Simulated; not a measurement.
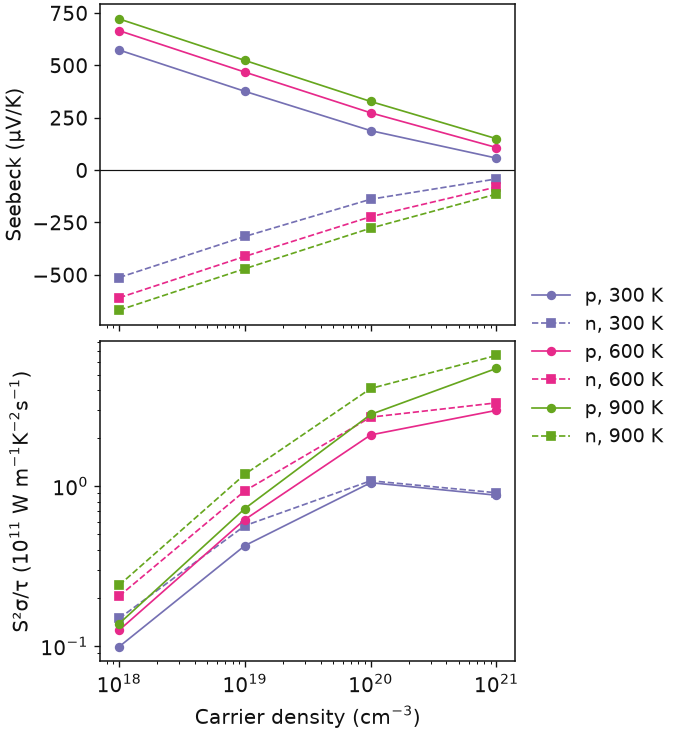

Seebeck coefficient and power factor over the relaxation time against doping (rigid bands, constant relaxation time). System: Be₃NF₃, space group Pm-3m (No. 221), 7 atoms in the cell. DFT PBE, scalar-relativistic, plane waves, PAW, no spin polarisation, 6×6×6 k mesh, 420 eV cutoff, Gaussian smearing of 0.02 eV.

At 300 K and 10¹⁹ cm⁻³ the Seebeck coefficient is 376 μV/K for holes and −317 μV/K for electrons; the larger size for holes shows the larger density-of-states mass of the valence band. At 300 K it goes from 574 to 57 μV/K for holes and from −513 to −42 μV/K for electrons between 10¹⁸ cm⁻³ and 10²¹ cm⁻³, so its size falls as carriers are added. At 10¹⁹ cm⁻³ the hole value goes from 376 to 524 μV/K on heating to 900 K. The largest power factor over τ is for n type at 10²¹ cm⁻³ and 900 K, about 6.6 × 10¹¹ W m⁻¹ K⁻² s⁻¹.

The bands are interpolated from a finite k mesh, so the values are approximate.

The run behind this (7 atoms in its input, 2 SCF iterations) took 37 s (wall time) on one thread (processor not recorded). The program was a development build.
